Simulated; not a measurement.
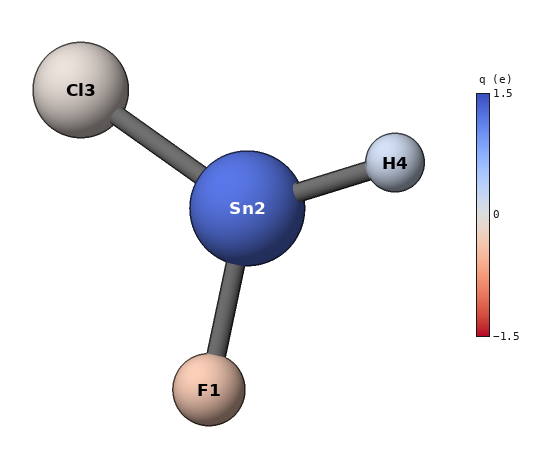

Atoms are coloured by their Mulliken charges. Charge +1, singlet. The geometry was computed by an optimisation with PBE0-D4/def2-TZVP. No frequency run is at hand to confirm it as a minimum. Level of theory: RKS PBE0-D4/def2-TZVP, core potentials on Sn.

Give the Mulliken charges atom by atom.

```csv
atom,value (e)
F1,−0.33
Sn2,1.22
Cl3,−0.07
H4,0.19
```

Mulliken values depend strongly on the basis set and can even reverse the polarity of a bond.

Cost: the PBE0-D4/def2-TZVP relaxation behind this (4 atoms in its input) took 14 s of wall time on 2 threads of AMD EPYC 7R43. The host was shared with other jobs. The program was a development build.
